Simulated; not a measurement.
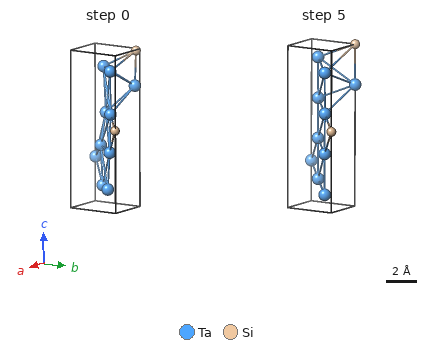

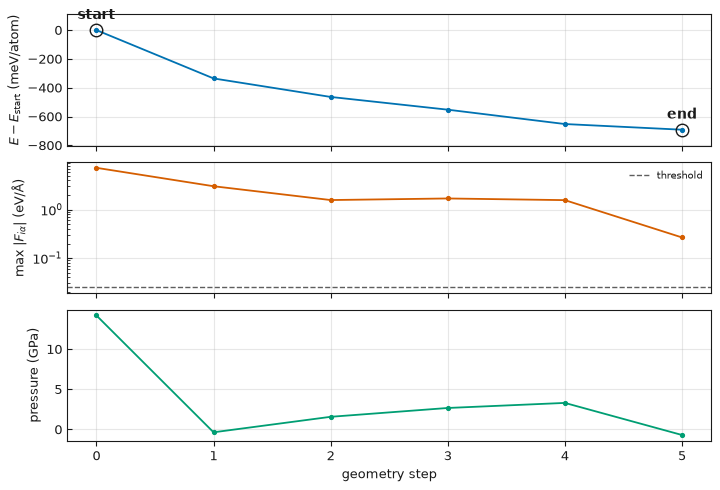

First and last geometry of a relaxation of crystalline Ta$_{5}$Si (a generated structure, set up in P1) (coarse preliminary run), with the history of the run. The picture is a ball-and-stick view of the cell of the calculation, reduced to other axes, seen slightly off an axis. Lengths and directions refer to the drawn axes.

Level of theory: DFT PBE, scalar-relativistic, plane waves, PAW.

Input file:
```yaml
crystal:
  lattice:
    - [4.8064051078, 0.0028672804, -0.0036929648]
    - [-2.4007194162, 4.0345923786, 0.0100521727]
    - [-0.0084420678, 0.0216599855, 10.8563632716]
  atoms:
    - { symbol: Ta, position: [0.2994061219, 0.634929773, 0.124751662] }
    - { symbol: Ta, position: [0.3092952207, 0.6387524579, 0.6403979788] }
    - { symbol: Ta, position: [0.2973660018, 0.6376021972, 0.3974571281] }
    - { symbol: Ta, position: [0.3555636477, 0.6879652784, 0.8754720998] }
    - { symbol: Ta, position: [0.6038075094, 0.3230960782, 0.4107293962] }
    - { symbol: Ta, position: [0.6589711905, 0.3422580701, 0.8738358192] }
    - { symbol: Ta, position: [0.6235881669, 0.2851067291, 0.1168891755] }
    - { symbol: Ta, position: [0.6849400517, 0.3365830755, 0.6185342513] }
    - { symbol: Ta, position: [1.0902726072, 0.0548208133, 0.2351237504] }
    - { symbol: Ta, position: [0.9813891282, -0.0346872928, 0.7162495518] }
    - { symbol: Si, position: [0.0278813686, 0.058032237, 0.478641312] }
    - { symbol: Si, position: [0.0675189853, 0.0355405831, 0.0119178747] }
basis:
  ecutwfc: 420
kpoints:
  mp_grid: { grid: [6, 6, 2] }
hamiltonian:
  xc: pbe
scf:
  occupations: { method: gaussian, width: 0.2 }
  lower_state_search: "off"
output:
  forces: true
  stress: true
  eigenvalues: true
relax:
  adjacent_minimum: "off"
  f_tol: 0.025
  max_steps: 60
  cell: { stress_tol: 0.25 }
```

Launched with:
```bash
dft run input.yaml --threads 1 --pin off --max-ram 2560MiB --backend cpu --events-out ev --progress --plain --runs-dir out
```

What do the curves and the structures tell?

The run was cut off at its time limit before the relaxation converged, so the last structure is only a point on the way. The energy falls by 691 meV per atom in 5 geometry steps. Largest force component: 7.3 eV/Å at the start, 0.27 eV/Å at the end. The pressure goes from 14.19 to −0.69 GPa. Ta5 moves most relative to the cell: 0.84 Å along [1 −1 1]. By element the largest moves are Ta 0.84 Å, Si 0.33 Å. Cell: a 4.695 → 4.655 Å (−0.9 %), b 4.700 → 4.639 Å (−1.3 %), c 10.856 → 11.163 Å (+2.8 %), α 89.8° → 89.3°, β 89.8° → 89.6°, γ 61.5° → 60.4°. Volume −0.5 %. Some distances before and after: Ta5–Ta10 4.226 → 5.344 Å, Ta5–Ta10 (another image) 4.198 → 5.292 Å, Ta2–Ta5 3.550 → 4.500 Å, Ta1–Ta5 4.237 → 3.339 Å. Within 0.06 Å the space group is P1 at the start and C2/m at the end; at a tighter tolerance it can be lower. Cost: 9.8 min on 1 thread of Arm Neoverse V1, with other jobs on the host, peak memory 0.73 GiB.
